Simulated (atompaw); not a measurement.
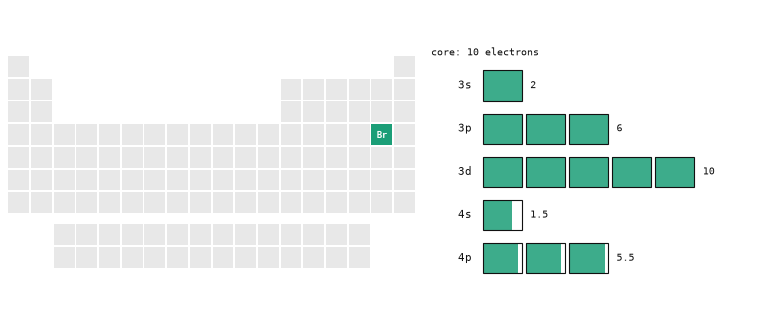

Figure 1. Left, the place of bromine in the periodic table; right, the valence shells of the reference configuration: a box for each of the 2l + 1 orbitals, shaded by the share of the shell that is filled, with the electron count at the right.

**Run report: Br, pseudopotential generation**

System: bromine (Br, Z = 35), core [Ne], reference valence 3s2 3p6 3d10 4s1.5 4p5.5, valence charge 25.
Method: PAW (atompaw) potential, LDA (PW92), scalar-relativistic, made with atompaw 4.2.0.5.

Input file:
```
Br 35
LDA-PW scalarrelativistic loggrid 1500 logderivrange -19 5 601
4 4 3 0 0 0
4 0 1.5
4 1 5.5
0 0 0
c
c
v
v
c
v
v
v
2
0.90 0.85 0.75 0.60
n
n
y
-4.55
n
bloechl sinc
3 0 troulliermartins
```

The lines that ask for output files, and the closing END, are left off the end of the input.

Hardware: 1 CPU thread, shared host.

Launched with:
```bash
atompaw < Br.input > Br.log
```

Log:
```
 Completed calculations for Br (AE)

 Exchange-correlation type: LDA, Perdew-Wang correlation

 Radial integration grid is logarithmic
 r0 =   2.4221331E-04 h =   8.4774659E-03   n =      1500 rmax =   8.0000000E+01

 Scalar relativistic calculation

 AEatom converged in  34 iterations
   nz     =  35.00
   delta  =       4.105837527574E-17

 All Electron Orbital energies:
  n  l      occupancy      energy
  1  0      2.0000000E+00 -9.7729088E+02
  2  0      2.0000000E+00 -1.2724998E+02
  3  0      2.0000000E+00 -1.7491284E+01
  4  0      1.5000000E+00 -1.5232207E+00
  2  1      6.0000000E+00 -1.1235195E+02
  3  1      6.0000000E+00 -1.2788038E+01
  4  1      5.5000000E+00 -6.1018659E-01
  3  2      1.0000000E+01 -4.9808502E+00

 Total energy
   Total                    :    -5205.77659203565599

 ---
 Completed calculations for Br (SC)

 Exchange-correlation type: LDA, Perdew-Wang correlation

 Radial integration grid is logarithmic
 r0 =   2.4221331E-04 h =   8.4774659E-03   n =      1500 rmax =   8.0000000E+01

 Scalar relativistic calculation

 SCatom converged in   2 iterations
   nz     =  35.00
   delta  =       7.994695029869E-17

 Valence Electron Orbital energies:
  n  l      occupancy      energy
   3  0      2.0000000E+00 -1.7491284E+01
   4  0      1.5000000E+00 -1.5232207E+00
   3  1      6.0000000E+00 -1.2788038E+01
   4  1      5.5000000E+00 -6.1018659E-01
   3  2      1.0000000E+01 -4.9808502E+00

 Total energy
   Total                    :    -5205.77659203766962
   Valence                  :     -940.33533814290263

 PAW parameters:
       lmax =            2
         rc =   0.90229097666838787
        irc =          971
   rc_shape =   0.85029077975112066
    rc_vloc =   0.75510587009837760
    rc_core =   0.60057280694395432

iter nodes cp cpmin cpmax 999 1 2.5576165E+01 2.5395248E+01 1.0000000E+02
iter nodes del 999 1 -1.4251105026035937
bsolv iter cp 1000 26.287049101170687
iter nodes cp cpmin cpmax 1000 1 2.6287049E+01 2.5395248E+01 1.0000000E+02
iter nodes del 1000 1 -0.89223849024896551
terminating projector 1000
```

Outcome:

```tsv
quantity	value
outcome	ended with an error
wall time	4.7 s
```

Diagnosis:

The generator stopped with the message “atompaw: terminating projector 1000”. In words: the iteration for the Blöchl projector did not settle.
